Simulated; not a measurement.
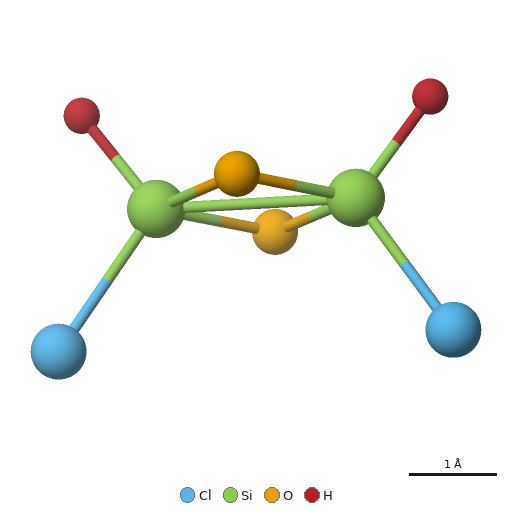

The structure as it stands in the input.

Input:

```yaml
crystal:
  periodic: [false, false, false]
  atoms:
    - {symbol: Cl, position_ang: [1.586249, -2.103088, 0.925748]}
    - {symbol: Si, position_ang: [0.927169, -0.204513, 0.705694]}
    - {symbol: O, position_ang: [0.746864, 0.267111, -0.882457]}
    - {symbol: Si, position_ang: [-0.893809, 0.433563, -0.642342]}
    - {symbol: Cl, position_ang: [-2.015003, -0.841195, -1.740207]}
    - {symbol: O, position_ang: [-0.711907, -0.027084, 0.948846]}
    - {symbol: H, position_ang: [1.769785, 0.680612, 1.519091]}
    - {symbol: H, position_ang: [-1.409348, 1.794593, -0.834372]}
basis:
  gaussian: {orbitals: def2-SVP}
hamiltonian: {xc: {name: BLYP}, dispersion: d3bjatm}
md: {timestep: 1 fs, n_steps: 20, ensemble: nvt_langevin, temperature: 500, initial_velocities: maxwell_boltzmann, friction: 0.01, seed: 534}
```

It was started with:

```sh
dft run in.yaml --threads 4 --pin off --events-out ev --progress --plain --max-ram 10444MiB
```

Output (its end):

```
mean field -44916.07496425 eV, -1650.6353097273 hartree, gradient 1.0e-5 eV, S^2 0.000000; 1 other end points of the search recorded, 0 dependent functions left out
the calculation of the forces begins
reference -44916.07531240 eV, -1650.6353225212 hartree; 40, 40 occupied and 70, 70 virtual orbitals, 1184 factors
md step    20: t =    20.00 fs  T =   310.3 K  F+E_penalty+E_count = -44916.67413993 eV  E_kin = 0.320914 eV  (29 SCF iters, 3 dispersion substeps)
Total energy: -44916.67448807 eV, -1650.6573418211 hartree
Atom 0 at     1.564006    -2.101624     0.944995 Å, force     0.568853    -0.948355     0.137106 eV/Å
Atom 1 at     1.002796    -0.184316     0.720326 Å, force    -0.545091     1.169044    -0.146810 eV/Å
Atom 2 at     0.863739     0.365476    -0.917204 Å, force    -1.327184    -0.236108     1.176069 eV/Å
Atom 3 at    -0.885962     0.512338    -0.642016 Å, force     0.846540    -0.912604    -0.186571 eV/Å
Atom 4 at    -2.038097    -0.875832    -1.722612 Å, force     0.252040     0.658781     0.138347 eV/Å
Atom 5 at    -0.739469    -0.159002     0.961722 Å, force     0.958594     1.235147    -1.042608 eV/Å
Atom 6 at     1.835415     0.790105     1.550616 Å, force    -0.400998    -0.567637    -0.270434 eV/Å
Atom 7 at    -1.199675     1.956076    -0.914218 Å, force    -0.352754    -0.398268     0.194901 eV/Å
Dipole moment:     0.044569     0.307272     0.112680 e Å
```

The calculation finished and met its thresholds.

The run behind this (8 atoms in its input) needed 21 s of wall time on 4 threads of Arm Neoverse V2. The host was shared, and the program was a development build.
